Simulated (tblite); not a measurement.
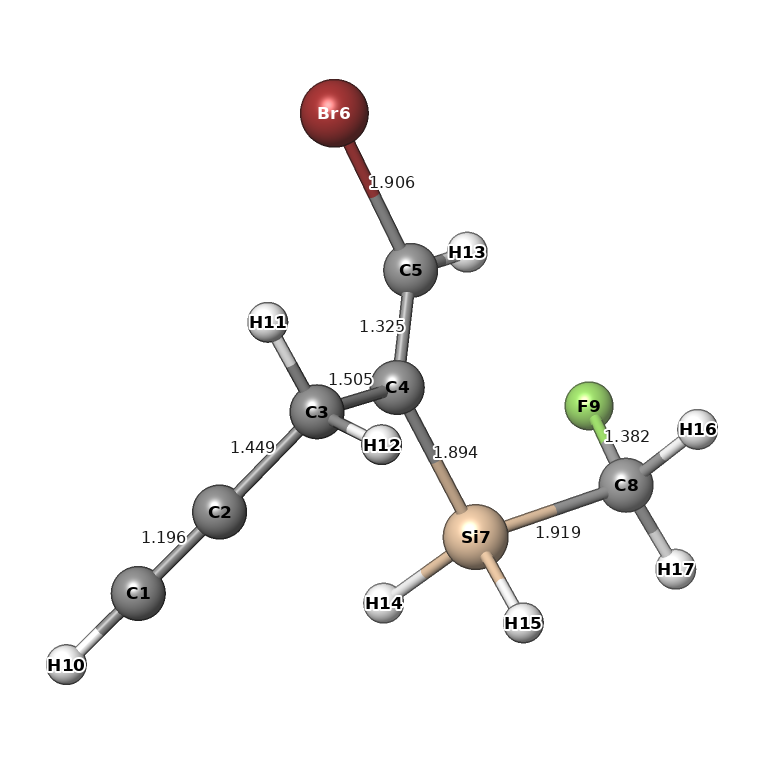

The numbers beside the sticks are distances in Å. Sticks don't show bond order. Computed geometry: GFN2-xTB optimisation. A GFN2-xTB frequency run at this geometry shows a minimum.

Which of the marked bonds are single, double, triple or aromatic?

Answer. C1–C2 triple; C2–C3 single; C3–C4 single; C4–C5 double; C4–Si7 single; C5–Br6 single; Si7–C8 single; C8–F9 single.

Give the structure as SMILES.

Answer. C#CC/C(=C\Br)[SiH2]CF

Time and hardware: the GFN2-xTB harmonic vibrations run behind this (17 atoms in its input) took 1.4 s of wall time on one thread of Arm Neoverse N1, with a peak memory of 0.18 GiB. The host was shared with other jobs.
